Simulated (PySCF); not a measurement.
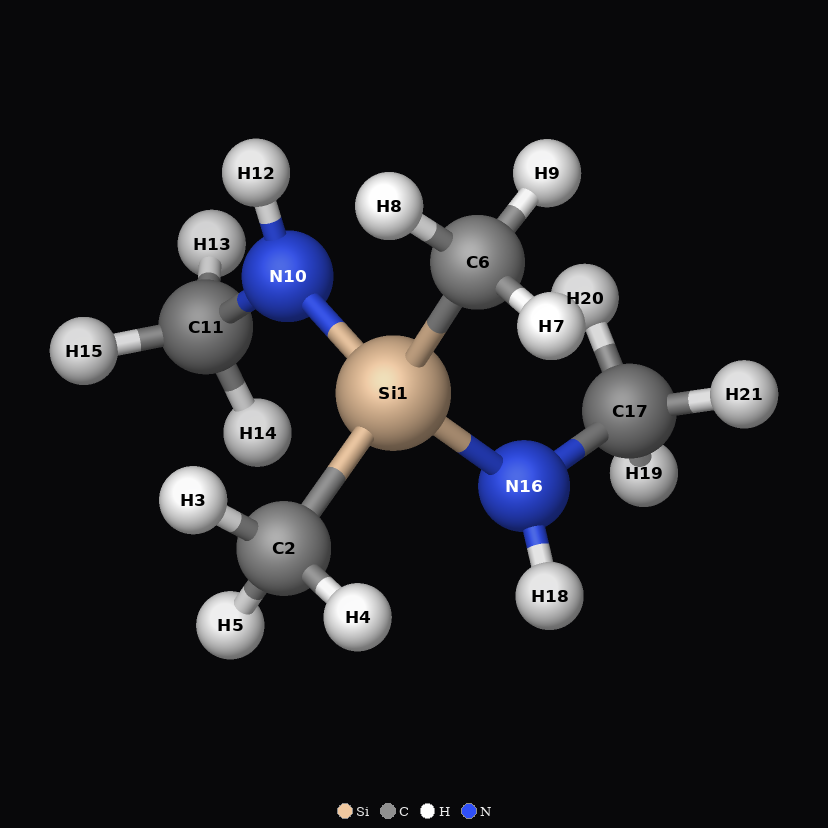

The geometry was computed by an optimisation with PBE0-D3(BJ)/def2-SVP. No frequency run is at hand to confirm it as a minimum. Properties computed with B3LYP/pcJ-1 indirect spin-spin coupling, non-relativistic, gas phase (PySCF 2.14.0). Isotopes: 13C, 1H, 15N, 29Si.

Give the spin–spin coupling constants of these pairs, with the number of bonds between them: Si1/C2, Si1/N16, Si1/N10, N10/C11, N16/H18, Si1/H5, N10/H13.

```tsv
pair	bonds apart	J (Hz)
Si1, C2	1	−63.5
Si1, N16	1	23.7
Si1, N10	1	23.6
N10, C11	1	−10.6
N16, H18	1	−82.7
Si1, H5	2	7.7
N10, H13	2	−0.8
```

Cost: the B3LYP/pcJ-1 indirect spin-spin coupling run behind this (21 atoms in its input) took 50 s on 2 threads of AMD EPYC 9R45, with a peak memory of 1.6 GiB. The host was shared with other jobs.
